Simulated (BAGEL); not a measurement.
**[Li4H4]− ((LiH)4 ring): levels of theory compared**

Wanted: a comparison of 3 runs (ROHF/6-31G*, ROHF/def2-SVPD, UHF/def2-SVPD) of [Li4H4]− ((LiH)4 ring). 

The calculation is run with BAGEL 1.2.2.

### Step 1. The structure to begin with

[Li4H4]−: 8 atoms, total charge -1, spin state doublet. The shape comes from GFN2-xTB, which is rough for such elements, and wasn't checked as a minimum. That shape belongs to the parent species and isn't relaxed for this state.

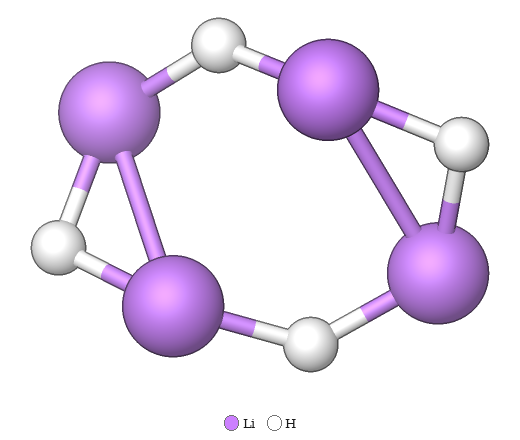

The structure, seen from a chosen angle (lithium purple, hydrogen white).

### Step 2. A single-point energy at ROHF/6-31G(d) (density fitting with qzvpp-jkfit, spherical functions) (run 1)

hf.json

```json
{ "bagel" : [

{
  "title" : "molecule",
  "basis" : "6-31gs.json",
  "df_basis" : "qzvpp-jkfit",
  "angstrom" : true,
  "geometry" : [
    { "atom" : "Li", "xyz" : [   -1.115520,    0.420030,    1.699040 ] },
    { "atom" : "H", "xyz" : [   -1.201690,    1.151130,    0.305550 ] },
    { "atom" : "Li", "xyz" : [   -0.324680,    1.149850,   -0.988510 ] },
    { "atom" : "H", "xyz" : [   -0.071580,    0.353000,   -2.302380 ] },
    { "atom" : "Li", "xyz" : [    0.409450,   -1.062390,   -1.735090 ] },
    { "atom" : "H", "xyz" : [    1.040870,   -1.298550,   -0.311700 ] },
    { "atom" : "Li", "xyz" : [    1.052250,   -0.483230,    1.022000 ] },
    { "atom" : "H", "xyz" : [    0.210880,   -0.229830,    2.311080 ] }
  ]
},
{ "title" : "rohf", "charge" : -1, "nopen" : 1 },
{ "title" : "print", "file" : "orbitals.molden", "orbitals" : true }

]}
```

The basis set 6-31G* is read from a file made from the Basis Set Exchange's data (not shown).

Command:

```console
$ BAGEL_NUM_THREADS=1 BAGEL hf.json > hf.out
```

Log:

```text
* using 1 threads per process

  ===============================================================
  ===============================================================

  *** Geometry ***

  { "atom" : "Li", "xyz" : [     -2.108027,      0.793742,      3.210720 ] },
  { "atom" : "H", "xyz" : [     -2.270865,      2.175320,      0.577406 ] },
  { "atom" : "Li", "xyz" : [     -0.613556,      2.172902,     -1.868013 ] },
[... 4 lines of this table left out ...]
  { "atom" : "H", "xyz" : [      0.398505,     -0.434316,      4.367308 ] },

  Number of auxiliary basis functions:      276

  Since a DF basis is specified, we compute 2- and 3-index integrals:
    o Being stored without compression. Storage requirement is 0.009 GB

  Number of basis functions:       64
  Number of electrons      :       16

    * METHOD: MOLECULE                             0.21

  *** Open-shell HF ***

  === Nuclear Repulsion ===
    22.7438503955

      * DIIS with orbital gradients will be used.

  === ROHF iteration (6-31gs.json) ===
      0        -32.00297626          0.02581593           0.05
      1        -32.05788560          0.00461968           0.06
      2        -32.06157535          0.00188328           0.05
[... 16 lines of this table left out ...]
     19        -32.06335770          0.00000001           0.05
    * SCF iteration converged.

    * S^2 (ROHF) is 0.7500

    * Permanent dipole moment:
           (    0.903297,     0.808080,     0.057357) a.u.

    * METHOD: ROHF                                 1.13

    * METHOD: PRINT                                0.01

  ===============================================================
```

It took 1.8 s on 1 thread of Intel Xeon at 2.50GHz (Skylake/Cascade Lake), shared host; peak memory 0.08 GiB.

### Step 3. A single-point energy at ROHF/def2-SVPD (density fitting with qzvpp-jkfit) (run 2)

calc.json

```json
{ "bagel": [

{
  "title": "molecule",
  "basis": "def2-svpd.json",
  "df_basis": "qzvpp-jkfit",
  "angstrom": true,
  "geometry": [
    { "atom": "Li", "xyz": [   -1.115520,    0.420030,    1.699040 ] },
    { "atom": "H", "xyz": [   -1.201690,    1.151130,    0.305550 ] },
    { "atom": "Li", "xyz": [   -0.324680,    1.149850,   -0.988510 ] },
    { "atom": "H", "xyz": [   -0.071580,    0.353000,   -2.302380 ] },
    { "atom": "Li", "xyz": [    0.409450,   -1.062390,   -1.735090 ] },
    { "atom": "H", "xyz": [    1.040870,   -1.298550,   -0.311700 ] },
    { "atom": "Li", "xyz": [    1.052250,   -0.483230,    1.022000 ] },
    { "atom": "H", "xyz": [    0.210880,   -0.229830,    2.311080 ] }
  ]
},
{ "title": "rohf", "charge": -1, "nopen": 1 },
{ "title": "print", "file": "orbitals.molden", "orbitals": true }

]}
```

The basis set def2-SVPD is read from a file made from the Basis Set Exchange's data (not shown).

Command:

```console
$ BAGEL_NUM_THREADS=1 BAGEL calc.json > calc.out
```

Log:

```text
* using 1 threads per process

  ===============================================================
  ===============================================================

  *** Geometry ***

  { "atom" : "Li", "xyz" : [     -2.108027,      0.793742,      3.210720 ] },
  { "atom" : "H", "xyz" : [     -2.270865,      2.175320,      0.577406 ] },
  { "atom" : "Li", "xyz" : [     -0.613556,      2.172902,     -1.868013 ] },
[... 4 lines of this table left out ...]
  { "atom" : "H", "xyz" : [      0.398505,     -0.434316,      4.367308 ] },

  Number of auxiliary basis functions:      276

  Since a DF basis is specified, we compute 2- and 3-index integrals:
    o Being stored without compression. Storage requirement is 0.014 GB

  Number of basis functions:       80
  Number of electrons      :       16

    * METHOD: MOLECULE                             0.21

  *** Open-shell HF ***

  === Nuclear Repulsion ===
    22.7438503955

      * DIIS with orbital gradients will be used.

  === ROHF iteration (def2-svpd.json) ===
      0        -31.93972692          0.03000842           0.06
      1        -32.05837582          0.00602003           0.07
      2        -32.06701677          0.00320671           0.07
[... 21 lines of this table left out ...]
     24        -32.07352102          0.00000001           0.07
    * SCF iteration converged.

    * S^2 (ROHF) is 0.7500

    * Permanent dipole moment:
           (    1.547055,     1.387459,     0.093528) a.u.

    * METHOD: ROHF                                 1.76

    * METHOD: PRINT                                0.01

  ===============================================================
```

Run time: 2.4 s. Hardware: 1 thread of Intel Xeon at 2.50GHz (Skylake/Cascade Lake), shared host; peak memory 0.08 GiB.

### Step 4. A single-point energy at UHF/def2-SVPD (density fitting with qzvpp-jkfit) (run 3)

calc.json

```json
{ "bagel": [

{
  "title": "molecule",
  "basis": "def2-svpd.json",
  "df_basis": "qzvpp-jkfit",
  "angstrom": true,
  "geometry": [
    { "atom": "Li", "xyz": [      -1.115520,       0.420030,       1.699040 ] },
    { "atom": "H", "xyz": [      -1.201690,       1.151130,       0.305550 ] },
    { "atom": "Li", "xyz": [      -0.324680,       1.149850,      -0.988510 ] },
    { "atom": "H", "xyz": [      -0.071580,       0.353000,      -2.302380 ] },
    { "atom": "Li", "xyz": [       0.409450,      -1.062390,      -1.735090 ] },
    { "atom": "H", "xyz": [       1.040870,      -1.298550,      -0.311700 ] },
    { "atom": "Li", "xyz": [       1.052250,      -0.483230,       1.022000 ] },
    { "atom": "H", "xyz": [       0.210880,      -0.229830,       2.311080 ] }
  ]
},

{
  "title": "uhf",
  "charge": -1,
  "nopen": 1
},

{
  "title": "print",
  "file": "orbitals.molden",
  "orbitals": true
}

]}
```

The basis set def2-SVPD is read from a file made from the Basis Set Exchange's data (not shown).

Command:

```console
$ BAGEL_NUM_THREADS=1 BAGEL calc.json > calc.out
```

Log:

```text
* using 1 threads per process

  ===============================================================
  ===============================================================

  *** Geometry ***

  { "atom" : "Li", "xyz" : [     -2.108027,      0.793742,      3.210720 ] },
  { "atom" : "H", "xyz" : [     -2.270865,      2.175320,      0.577406 ] },
  { "atom" : "Li", "xyz" : [     -0.613556,      2.172902,     -1.868013 ] },
[... 4 lines of this table left out ...]
  { "atom" : "H", "xyz" : [      0.398505,     -0.434316,      4.367308 ] },

  Number of auxiliary basis functions:      276

  Since a DF basis is specified, we compute 2- and 3-index integrals:
    o Being stored without compression. Storage requirement is 0.014 GB

  Number of basis functions:       80
  Number of electrons      :       16

    * METHOD: MOLECULE                             0.20

  *** Open-shell HF ***

  === Nuclear Repulsion ===
    22.7438503955

      * DIIS with orbital gradients will be used.

  === UHF iteration (def2-svpd.json) ===
      0        -31.93972692          0.03000842           0.06
      1        -32.05873051          0.00594619           0.06
      2        -32.06740309          0.00313401           0.06
[... 18 lines of this table left out ...]
     21        -32.07385255          0.00000001           0.06
    * SCF iteration converged.

    * S^2 (UHF) is 0.7530

    * Permanent dipole moment:
           (    1.276937,     1.144200,     0.080278) a.u.

    * METHOD: UHF                                  1.50

    * METHOD: PRINT                                0.01

  ===============================================================
```

It took 2.3 s on 1 thread of Intel Xeon at 2.50GHz (Skylake/Cascade Lake), shared host; peak memory 0.08 GiB.

### Step 5. All runs side by side

| run | level | energy (Eh) | ⟨S²⟩ | wall time |
| --- | --- | --- | --- | --- |
| 1 | ROHF/6-31G* (density fitting with qzvpp-jkfit, spherical functions) | -32.063358 | 0.750 | 1.8 s |
| 2 | ROHF/def2-SVPD (density fitting with qzvpp-jkfit) | -32.073521 | 0.750 | 2.4 s |
| 3 | UHF/def2-SVPD (density fitting with qzvpp-jkfit) | -32.073853 | 0.753 | 2.3 s |

### Step 6. Results

| quantity | value |
| --- | --- |
| run 3: total energy | -32.07385 Eh |
| run 3: ⟨S²⟩ | 0.753 |

What this shows: Over the runs the total energy spans 0.286 eV. All runs together took 6.5 s, the longest 2.4 s.
